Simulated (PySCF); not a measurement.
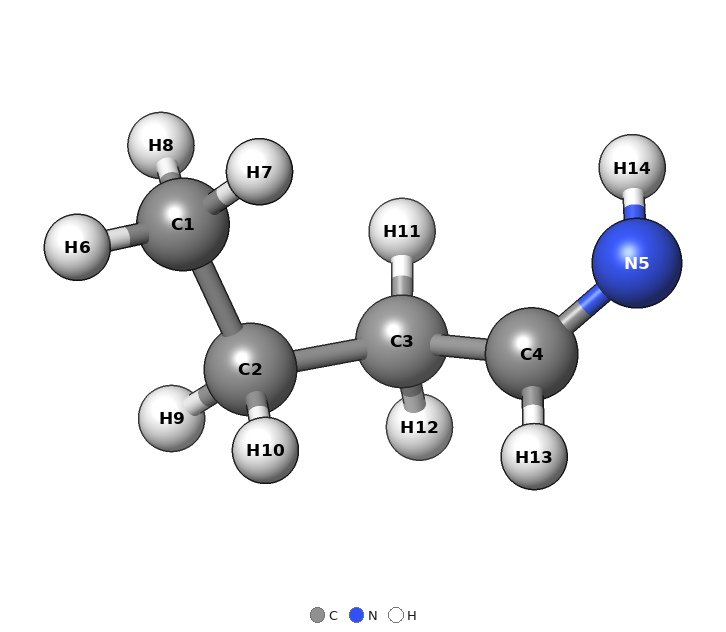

Geometry: a distorted geometry made from a computed GFN2-xTB structure, not a minimum. Level of theory: B3LYP/pcJ-1 indirect spin-spin coupling, non-relativistic, gas phase (PySCF 2.14.0). Isotopes: 13C, 1H, 15N.

Give the spin–spin coupling constants of these pairs, with the number of bonds between them: C4/N5, N5/H14, C3/N5, N5/H13, C2/N5, N5/H12, N5/H11.

| pair | bonds apart | J (Hz) |
| --- | --- | --- |
| C4, N5 | 1 | −6.0 |
| N5, H14 | 1 | −50.1 |
| C3, N5 | 2 | 3.6 |
| N5, H13 | 2 | −15.4 |
| C2, N5 | 3 | −0.8 |
| N5, H12 | 3 | −2.3 |
| N5, H11 | 3 | −1.3 |

The B3LYP/pcJ-1 indirect spin-spin coupling run behind this (14 atoms in its input) took 32 s (wall time) on one thread (processor not recorded).
